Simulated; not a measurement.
# One crystal, many levels of theory: ZrS2 (2H monolayer)

Wanted: a ladder of band gaps for ZrS2 (2H monolayer), from density functionals to G0W0.

Calculated with an electronic-structure code; density functionals, hybrids and G0W0, plane waves, PAW.

## Step 1: Starting point

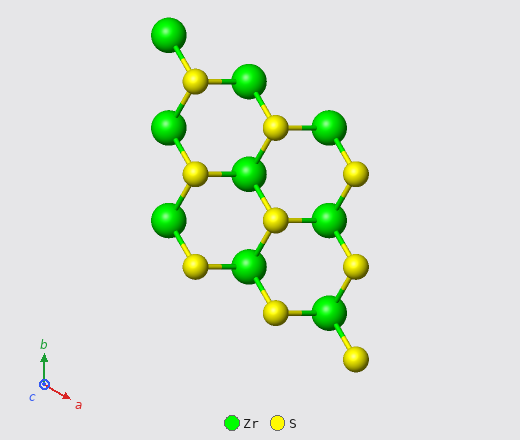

The cell as given, from above (zirconium green, sulfur yellow). 3×3×1 cells are drawn.

The cell holds 3 atoms: 1 Zr and 2 S. Cell: a = 3.525 Å, b = 3.525 Å, c = 29.500 Å, α = 90.0°, β = 90.0°, γ = 120.0°. Vacuum lies along c.

The structure was relaxed with PBEsol. The runs that relaxed it are not among those shown. The Coulomb interaction is cut off across the vacuum.

The logs state that the PAW files were generated under PBE.

## Step 2: PBEsol on the 6×6×1 mesh

Levels along a band path and on the mesh show where this functional puts the band edges.

This step: DFT, PBEsol, plane waves, PAW; PAW set soft_1.

input.yaml reads:

```yaml
crystal:
  lattice:
    - [3.5252198876, 0.0, 0.0]
    - [-1.7626099438, 3.0529299766, 0.0]
    - [0.0, 0.0, 29.5]
  atoms:
    - { symbol: Zr, position: [0.3333333333, 0.6666666667, 0.5] }
    - { symbol: S, position: [0.6666666667, 0.3333333333, 0.5531178447] }
    - { symbol: S, position: [0.6666666667, 0.3333333333, 0.4468821553] }
  periodic: [true, true, false]
kpoints:
  mp_grid: { grid: [6, 6, 1] }
  band_path:
    path:
      - [0, 0, 0]
      - [0.5, 0, 0]
      - [0.3333333333333, 0.3333333333333, 0]
      - [0, 0, 0]
    npoints: 10
hamiltonian:
  xc: pbesol
  pseudopotentials: { kind: paw, paw: { folder: soft_1 }, xc_functional: pbe }
scf:
  occupations: { method: fermi_dirac, width: 0.02 }
  n_extra_bands: 5
output:
  eigenvalues: true
  forces: true
  stress: true
  write_density: true
  write_potential: true
  elf: true
  volumetric_format: npy
```

Command:

```bash
$ dft run input.yaml --threads 4 --pin off --max-ram 17510MiB --backend cpu --events-out ev --progress --plain --runs-dir out
```

Numbers of over 12 decimals in the logs are rounded to 6 here.

Log:

```text
scf.n_extra_bands = 5 over 12 filled bands (N_el = 24.0): the run solves 17 bands
Engine: dft, aarch64-unknown-linux-gnu
Pseudopotentials: kind: paw
Pseudopotential: Zr, paw, valence charge 12, recommended cutoff 420 eV (normal), soft_1/Zr.paw
Pseudopotential: S, paw, valence charge 6, recommended cutoff 420 eV (normal), soft_1/S.paw
Functional definition: PBEsol
  exchange = pbesol_x
  correlation = pbesol_c
Crystal: 3 atoms, lattice volume = 317.486 Å³
Basis set: ecut = 420 eV, 6153 PW (Γ), exchange–correlation on 48×48×400 points (8 copies of the dense FFT grid, shifted against one another)
Bands: 17, of which v1, the nominal top of the filled ones, is band 12 counted from 1 (11 counted from 0)
Symmetry: 12 space group operations
Space group: P-6m2 (ITA 187), of the structure as read, at distance tolerance 6.8e-5 Å
k-points: 7 of 36 (time reversal used)
Non-local potential: Zr, projectors of the file, l = 0: 3, l = 1: 2, l = 2: 2, l = 3: 1
Non-local potential: S, projectors of the file, l = 0: 2, l = 1: 2, l = 2: 1
PAW form: soft (Blöchl's): semilocal exchange-correlation on the pseudo side does not see the compensation charge
PAW frozen core: Zr, regenerated for the run's functional, and the local potential with it (the file was generated under x = pbe(κ = 0.804, μ = 0.219515), c = pbe(β = 0.066725))
PAW frozen core: S, regenerated for the run's functional, and the local potential with it (the file was generated under x = pbe(κ = 0.804, μ = 0.219515), c = pbe(β = 0.066725))
PAW one-centre angular grid: Zr, 590 points (default); XC on 64 Gauss nodes
PAW one-centre angular grid: S, 110 points (default); XC on 64 Gauss nodes
Initial density: superposition of atomic densities (neutral atoms: chi_scale 0, normalization atom)
Initial wavefunctions: pseudopotential atomic-orbital guess
Functional: x = pbesol(κ = 0.804, μ = 0.123457), c = pbesol(β = 0.046)
SCF iter   1: F=—  HF=-5903.359082 eV  |F-HF|=—  |Δ(HF+E_count)|=         —  Δρ=2.22e-2  dr2=2.49e0  ethr=3.10e-3  ⟨swp⟩=18.3  Hψ=1344  notcnv=0
preconditioner: auto → none  [insulator: Δε(μ)=1.579 eV  Ē_g=8.790 eV  σ=0.020 eV  W_gap=1.00  n_scr=16 (ndim 8)  ℏωp=8.3 eV  f_vac=0.753  D(μ)=0.00/eV (n_scr^D=0)  ε∞_Penn≈1.9]
SCF iter   2: F=—  HF=-5902.767820 eV  |F-HF|=—  |Δ(HF+E_count)|=   5.91e-1  Δρ=1.30e-2  dr2=1.05e0  ethr=3.10e-3  ⟨swp⟩=5.0  Hψ=414  notcnv=0  defer=7
SCF iter   3: F=—  HF=-5902.680376 eV  |F-HF|=—  |Δ(HF+E_count)|=   8.74e-2  Δρ=7.49e-3  dr2=5.38e-1  ethr=3.10e-3  ⟨swp⟩=4.9  Hψ=292  notcnv=0  defer=8
SCF iter   4: F=—  HF=-5902.597964 eV  |F-HF|=—  |Δ(HF+E_count)|=   8.24e-2  Δρ=3.84e-3  dr2=8.88e-2  ethr=2.24e-3  ⟨swp⟩=1.9  Hψ=188  notcnv=0  defer=7
SCF iter   5: F=—  HF=-5902.587713 eV  |F-HF|=—  |Δ(HF+E_count)|=   1.03e-2  Δρ=7.83e-4  dr2=1.65e-3  ethr=3.70e-4  ⟨swp⟩=3.4  Hψ=219  notcnv=0  defer=7
SCF iter   6: F=—  HF=-5902.588310 eV  |F-HF|=—  |Δ(HF+E_count)|=   5.97e-4  Δρ=2.70e-4  dr2=3.32e-4  ethr=6.87e-6  ⟨swp⟩=3.1  Hψ=270  notcnv=0  defer=7
SCF iter   7: F=—  HF=-5902.588273 eV  |F-HF|=—  |Δ(HF+E_count)|=   3.67e-5  Δρ=6.26e-5  dr2=1.93e-5  ethr=1.38e-6  ⟨swp⟩=3.1  Hψ=228  notcnv=0  defer=7
SCF iter   8: F=—  HF=-5902.588211 eV  |F-HF|=—  |Δ(HF+E_count)|=   6.21e-5  Δρ=2.94e-5  dr2=3.02e-6  ethr=8.04e-8  ⟨swp⟩=3.4  Hψ=235  notcnv=0  defer=7
SCF iter   9: F=-5902.588210 eV  HF=-5902.588210 eV  |F-HF|=3.26e-8  |Δ(HF+E_count)|=   7.74e-7  Δρ=2.12e-6  dr2=3.82e-8  ethr=4.17e-10  ⟨swp⟩=26.1  Hψ=1591  notcnv=0
SCF 1 converged in 9 iterations: F = -5902.588210 eV  dr2 = 3.82e-8
[...]
NSCF: frozen V_eff on 31 k-points
SCF converged after 9 iterations
Free energy (F): -5902.588210 eV
Harris-Foulkes:  -5902.588210 eV  (|F-HF|=3.26e-8)
Internal energy: -5902.588210 eV  (E = F + TS)
E sigma→0 (E₀):  -5902.588210 eV
Fermi energy:    -6.403641 eV
--- Per-component energies (eV) ---
  E_band       = -487.479606
  E_kinetic    = 527.469415
  E_local      = -29782.331533  (includes V_loc(G=0)·N_el)
  E_nonlocal   = 144.335014
  E_hartree    = 14542.675102
  E_xc         = -330.061149
  E_vxc        = -347.927764  (∫ρ·V_xc dr)
  E_paw        = -4094.057716  (= ΣΔE_a)
  E_vpaw       = -114.395343  (= ΣTr[D̂ρ^β])
  E_aug_tail   = -0.000024  (compensation charges beyond the density's cutoff)
  E_ewald      = 13089.093061
  E_core_change = 0.289620  (= ΣΔE_core)
  E_smearing   = -0.000000  (= −TS)
  E_closure    = -0.000000  (closes the sum)
  Σ components = -5902.588210   (vs F -5902.588210, Δ=0.00e0)
--- Forces (eV/Å), atoms counted from 1 ---
  atom   1  Zr     0.00000000    -0.00000000    -0.00000000
  atom   2  S      0.00000000    -0.00000000     0.00014138
  atom   3  S      0.00000000    -0.00000000    -0.00014138
  max |Σ_I F_I| component: 3.70e-16 eV/Å
--- 2D stress c σ (N/m, compression-positive) ---
        0.003861       0.000000       0.000000
        0.000000       0.003861       0.000000
        0.000000       0.000000       0.000000
  P = ½ c Tr σ = 0.0039 N/m
--- Band table (eV; the first three rows and the last of 7) ---
  k-point 0: bands = [... 8 lower, -8.4082, -7.4146, -7.4146, -7.1995, -4.4537, -2.9821, -2.9821, -2.8580, ... 1 higher]
  k-point 1: bands = [... 8 lower, -8.3220, -8.1440, -7.8371, -6.9197, -5.0503, -2.9915, -2.9554, -2.9139, ... 1 higher]
  k-point 2: bands = [... 8 lower, -9.3451, -8.4690, -7.6411, -7.1454, -5.9147, -2.9254, -2.5734, -2.2459, ... 1 higher]
  k-point 6: bands = [... 8 lower, -9.4260, -9.2158, -8.3228, -7.4524, -5.2562, -3.7119, -1.6328, -1.5290, ... 1 higher]
```

Wall time 3.4 s (4 threads of Arm Neoverse V1, shared host); peak memory 0.51 GiB.

Numbers from this step:

| Property | Result |
| --- | --- |
| filled bands | 12 |
| gap | 0.9009 eV |
| valence top at | k = (0.133, 0.133, 0.000) |
| conduction bottom at | k = (0.400, 0.000, 0.000) |
| least direct gap | 1.126 eV |
| cell height | 29.5 Å |
| thickness between outer atoms | 3.134 Å |
| ionisation potential (top face) | 6.851 eV |
| electron affinity (top face) | 5.950 eV |

Over mesh and path the gap is 0.901 eV, from k = (0.133, 0.133, 0.000) to k = (0.400, 0.000, 0.000). The least direct gap found is 1.126 eV, at k = (0.200, 0.200, 0.000). On the 6×6×1 mesh alone the same run gives 0.982 eV, so that mesh misses an edge of PBEsol: 0.982 − 0.901 = +0.081 eV.

## Step 3: PBEsol+SOC on the 9×9×1 mesh

This run has two-component orbitals with spin-orbit coupling.

This step: DFT, PBEsol with spin-orbit coupling, plane waves, PAW; PAW set soft_1.

Changes to input.yaml since step 2:

```diff
@@ -11,3 +11,3 @@
 kpoints:
-  mp_grid: { grid: [6, 6, 1] }
+  mp_grid: { grid: [9, 9, 1] }
   band_path:
@@ -21,6 +21,9 @@
   xc: pbesol
-  pseudopotentials: { kind: paw, paw: { folder: soft_1 }, xc_functional: pbe }
+  pseudopotentials: { kind: paw_fr, paw: { folder: soft_1 }, xc_functional: pbe }
 scf:
   occupations: { method: fermi_dirac, width: 0.02 }
-  n_extra_bands: 5
+  n_extra_bands: 10
+magnetization:
+  noncollinear: true
+  spin_orbit: true
 output:
@@ -29,5 +32 @@
   stress: true
-  write_density: true
-  write_potential: true
-  elf: true
-  volumetric_format: npy
```

Log:

```text
[...]
non-collinear run that drives no moment, with spin-orbit: no starting moment large enough to seed its density (crystal.atoms[].spin), no starting occupations that ask for one, no magnetisation constraint and no magnetic field, so the semilocal B_xc is pinned to zero
Crystal: 3 atoms, lattice volume = 317.486 Å³
Basis set: ecut = 420 eV, 6153 PW (Γ), exchange–correlation on 48×48×400 points (8 copies of the dense FFT grid, shifted against one another)
Bands: 34, of which v1, the nominal top of the filled ones, is band 24 counted from 1 (23 counted from 0)
Symmetry: 12 space group operations + 12 with time reversal
[...]
k-points: 12 of 81 (time reversal used)
Projection manifold: j_resolved (fully-relativistic pseudo-atomic orbitals)
[...]
Fermi energy:    -6.388565 eV
[...]
--- Forces (eV/Å), atoms counted from 1 ---
  atom   1  Zr     0.00000000    -0.00000000    -0.00000000
  atom   2  S      0.00000000    -0.00000000     0.00572188
  atom   3  S      0.00000000    -0.00000000    -0.00572188
  max |Σ_I F_I| component: 4.81e-16 eV/Å
--- 2D stress c σ (N/m, compression-positive) ---
       -0.022163       0.000000       0.000000
        0.000000      -0.022163       0.000000
        0.000000       0.000000       0.000000
  P = ½ c Tr σ = -0.0222 N/m
--- Band table (eV; the first three rows and the last of 12) ---
  k-point 0: bands = [... 20 lower, -7.3843, -7.3843, -7.1998, -7.1998, -4.4524, -4.4524, -3.0104, -3.0104, ... 6 higher]
  k-point 1: bands = [... 20 lower, -7.6248, -7.6248, -6.9372, -6.9372, -4.7272, -4.7272, -3.0381, -3.0381, ... 6 higher]
  k-point 2: bands = [... 20 lower, -7.9759, -7.9759, -6.9791, -6.9791, -5.4128, -5.4128, -3.0258, -3.0258, ... 6 higher]
  k-point 11: bands = [... 20 lower, -8.3480, -8.2978, -7.4580, -7.4482, -5.2974, -5.2128, -3.7124, -3.7097, ... 6 higher]
[key lines of the parts left out:]
SCF converged after 8 iterations
Magnetization: |M| = 0.0000 μB,  M = (+0.0000, +0.0000, +0.0000) μB
Free energy (F): -5903.438188 eV
```

Run time: 25 s. Hardware: 4 threads; peak memory 1.2 GiB; 98 s of CPU time.

This step gave:

```yaml
filled_bands: 24
gap: 0.8895 eV
valence_top_at: k = (0.111, 0.111, 0.000)
conduction_bottom_at: k = (0.400, 0.000, 0.000)
least_direct_gap: 1.097 eV
cell_height: 29.5 Å
thickness_between_outer_atoms: 3.134 Å
ionisation_potential_top_face: 6.838 eV
electron_affinity_top_face: 5.949 eV
```

Over mesh and path the gap is 0.889 eV, from k = (0.111, 0.111, 0.000) to k = (0.400, 0.000, 0.000). The least direct gap found is 1.097 eV, at k = (0.200, 0.200, 0.000). On the 9×9×1 mesh alone the same run gives 0.925 eV, so that mesh misses an edge of PBEsol+SOC: 0.925 − 0.889 = +0.036 eV. PBEsol+SOC against PBEsol: 0.889 − 0.901 = −0.012 eV. The runs also differ in mesh (6×6×1 and 9×9×1), and the valence top lies at another k point, so how much of this comes from spin-orbit coupling alone is not known.

## Step 4: r2SCAN on the 9×9×1 mesh

r2SCAN is a meta-GGA: it depends on the kinetic-energy density as well as on the density and its gradient.

This step: DFT, r2SCAN, plane waves, PAW; PAW set soft_1.

input.yaml, the sections that differ from step 3:

```yaml
kpoints:
  mp_grid: { grid: [9, 9, 1] }
  band_path:
    path:
      - [0.0, 0.0, 0.0]
      - [0.5, 0.0, 0.0]
      - [0.3333333333, 0.3333333333, 0.0]
      - [0.1333333333, 0.1333333333, 0.0]
      - [0.4, 0.0, 0.0]
      - [0.2, 0.2, 0.0]
    npoints: 1
hamiltonian:
  xc: r2scan
  pseudopotentials: { kind: paw, paw: { folder: soft_1 } }
scf:
  occupations: { method: fixed }
  n_extra_bands: 5
# crystal, output: as in step 3
# magnetization: removed
```

Log:

```text
[...]
Crystal: 3 atoms, lattice volume = 317.486 Å³
Basis set: ecut = 500 eV, 8027 PW (Γ), exchange–correlation on 108×108×864 points (64 copies of the dense FFT grid, shifted against one another)
Bands: 17, of which v1, the nominal top of the filled ones, is band 12 counted from 1 (11 counted from 0)
Symmetry: 12 space group operations
[...]
k-point 0: bands = [... 8 lower, -8.7579, -7.7832, -7.7832, -7.5094, -4.3438, -3.0045, -3.0045, -2.8222, ... 1 higher]
  k-point 1: bands = [... 8 lower, -8.6360, -8.3250, -7.9971, -7.2536, -4.6382, -3.0153, -2.8980, -2.8602, ... 1 higher]
  k-point 2: bands = [... 8 lower, -9.0599, -8.4481, -8.3318, -7.2888, -5.3442, -2.9892, -2.7258, -2.7033, ... 1 higher]
  k-point 11: bands = [... 8 lower, -9.7439, -9.5870, -8.6530, -7.7922, -5.2528, -3.5753, -1.5898, -1.4479, ... 1 higher]
[key lines of the parts left out:]
SCF converged after 10 iterations
Free energy (F): -6011.361175 eV
Fermi energy:    -7.162939 eV
P = ½ c Tr σ = 2.1551 N/m
```

Run time: 7.8 s. Hardware: 4 threads; peak memory 1.1 GiB.

This step gave:

```yaml
gap: 1.281 eV
valence_top_at: k = (0.111, 0.111, 0.000)
conduction_bottom_at: k = (0.400, 0.000, 0.000)
least_direct_gap: 1.487 eV
ionisation_potential_top_face: 7.163 eV
electron_affinity_top_face: 5.882 eV
```

Over mesh and listed points the gap is 1.281 eV, from k = (0.111, 0.111, 0.000) to k = (0.400, 0.000, 0.000). The least direct gap found is 1.487 eV, at k = (0.200, 0.200, 0.000). On the 9×9×1 mesh alone the same run gives 1.318 eV, so that mesh misses an edge of r2SCAN: 1.318 − 1.281 = +0.037 eV. r2SCAN against PBEsol: 1.281 − 0.901 = +0.380 eV. The runs also differ in mesh (6×6×1 and 9×9×1) and plane-wave cutoff (420 eV and 500 eV), and the valence top lies at another k point, so how much of this comes from the functional alone is not known.

## Step 5: HSE06 on the 6×6×1 mesh

HSE06 mixes in a quarter of exact exchange at short range.

This step: DFT, HSE06, plane waves, PAW; PAW set soft_1.

Changes to input.yaml since step 4:

```diff
@@ -11,3 +11,3 @@
 kpoints:
-  mp_grid: { grid: [9, 9, 1] }
+  mp_grid: { grid: [6, 6, 1] }
   band_path:
@@ -22,3 +22,3 @@
 hamiltonian:
-  xc: r2scan
+  xc: hse06
   pseudopotentials: { kind: paw, paw: { folder: soft_1 } }
@@ -27,5 +27,4 @@
   n_extra_bands: 5
+  convergence: { dr2_threshold: 1.0e-10 }
 output:
   eigenvalues: true
-  forces: true
-  stress: true
```

Log:

```text
[...]
davidson cushion auto → on  (no smearing: the cushion is to keep the highest requested band from converging to the state above it; pin scf.eigensolver.cushion to override)
Crystal: 3 atoms, lattice volume = 317.486 Å³
Basis set: ecut = 420 eV, 6153 PW (Γ)
Bands: 17, of which v1, the nominal top of the filled ones, is band 12 counted from 1 (11 counted from 0)
Symmetry: 12 space group operations
[...]
k-points: 7 of 36 (time reversal used)
[...]
k-point 0: bands = [... 8 lower, -9.1892, -8.1334, -8.1334, -7.9172, -4.0516, -2.7242, -2.7242, -2.4581, ... 1 higher]
  k-point 1: bands = [... 8 lower, -9.1328, -8.9173, -8.6000, -7.6285, -4.7216, -2.6704, -2.5957, -2.4994, ... 1 higher]
  k-point 2: bands = [... 8 lower, -10.2697, -9.3121, -8.4047, -7.8766, -5.6879, -2.4969, -2.0575, -1.8893, ... 1 higher]
  k-point 6: bands = [... 8 lower, -10.3360, -10.1619, -9.1567, -8.2309, -5.0066, -3.2272, -1.2320, -1.0053, ... 1 higher]
  the weakly bound empty levels are not read free of the cell's end (exact_exchange)
[key lines of the parts left out:]
Free energy (F): -5995.690495 eV
Fermi energy:    -7.614102 eV
```

Run time: 59 s. Hardware: 4 threads; peak memory 3.8 GiB; 3.7 min of CPU time.

This step gave:

| Item | Value |
| --- | --- |
| gap | 1.800 eV |
| valence top at | k = (0.133, 0.133, 0.000) |
| conduction bottom at | k = (0.400, 0.000, 0.000) |
| least direct gap | 2.094 eV |
| ionisation potential (top face) | 7.562 eV |
| electron affinity (top face) | 5.762 eV |
| exact-exchange fraction | 0.25 |

Over mesh and listed points the gap is 1.800 eV, from k = (0.133, 0.133, 0.000) to k = (0.400, 0.000, 0.000). The least direct gap found is 2.094 eV, at k = (0.200, 0.200, 0.000). On the 6×6×1 mesh alone the same run gives 1.894 eV, so that mesh misses an edge of HSE06: 1.894 − 1.800 = +0.094 eV. HSE06 against PBEsol: 1.800 − 0.901 = +0.899 eV, with the same mesh, files and cutoff, and both edges at the same k points.

## Step 6: PBE0 on the 6×6×1 mesh

PBE0 mixes in a quarter of exact exchange at all distances.

This step: DFT, PBE0, plane waves, PAW; PAW set soft_1.

Changes to input.yaml since step 5:

```diff
@@ -22,3 +22,3 @@
 hamiltonian:
-  xc: hse06
+  xc: pbe0
   pseudopotentials: { kind: paw, paw: { folder: soft_1 } }
@@ -27,3 +27,2 @@
   n_extra_bands: 5
-  convergence: { dr2_threshold: 1.0e-10 }
 output:
```

Log:

```text
[...]
Crystal: 3 atoms, lattice volume = 317.486 Å³
Basis set: ecut = 420 eV, 6153 PW (Γ)
Bands: 17, of which v1, the nominal top of the filled ones, is band 12 counted from 1 (11 counted from 0)
Symmetry: 12 space group operations
[...]
k-points: 7 of 36 (time reversal used)
[...]
k-point 0: bands = [... 8 lower, -9.5881, -8.5039, -8.5039, -8.2999, -3.6857, -2.3741, -2.3741, -2.0822, ... 1 higher]
  k-point 1: bands = [... 8 lower, -9.5271, -9.3107, -8.9818, -8.0036, -4.3606, -2.3208, -2.2237, -2.1311, ... 1 higher]
  k-point 2: bands = [... 8 lower, -10.6807, -9.7092, -8.7826, -8.2615, -5.3467, -2.1281, -1.6845, -1.5284, ... 1 higher]
  k-point 6: bands = [... 8 lower, -10.7526, -10.5658, -9.5567, -8.6250, -4.6450, -2.8573, -0.8662, -0.6288, ... 1 higher]
  the weakly bound empty levels are not read free of the cell's end (exact_exchange)
[key lines of the parts left out:]
Free energy (F): -5995.792402 eV
Fermi energy:    -7.992220 eV
```

The job ended after 59 s (4 threads; peak memory 3.8 GiB).

Numbers from this step:

- gap: 2.510 eV
- valence top at: k = (0.133, 0.133, 0.000)
- conduction bottom at: k = (0.400, 0.000, 0.000)
- least direct gap: 2.822 eV
- ionisation potential (top face): 7.936 eV
- electron affinity (top face): 5.427 eV
- exact-exchange fraction: 0.25

Over mesh and listed points the gap is 2.510 eV, from k = (0.133, 0.133, 0.000) to k = (0.400, 0.000, 0.000). The least direct gap found is 2.822 eV, at k = (0.200, 0.200, 0.000). On the 6×6×1 mesh alone the same run gives 2.605 eV, so that mesh misses an edge of PBE0: 2.605 − 2.510 = +0.095 eV. PBE0 against HSE06: 2.510 − 1.800 = +0.710 eV, with the same mesh, files and cutoff, and both edges at the same k points.

[end of part 1 of 2]

[Paths, hosts, dates, memory and timing lines, banners, echoed tables and standing remarks are left out of the program output.]

[Logs are printed without paths, hosts, clocks, repeated set-up lines and the standing remarks that a program may print on its own settings, such as how far it seeks lower states.]

[Runs of the session that timed out or met a known fault of the program may be left out.]

[Cells called generated may have been cut or substituted from an entry of the Crystallography Open Database or the Materials Project.]

[Hosts, paths, dates, database ids (printed as entryN), source tags and the programs' standing remarks are cut or masked in the printed files.]
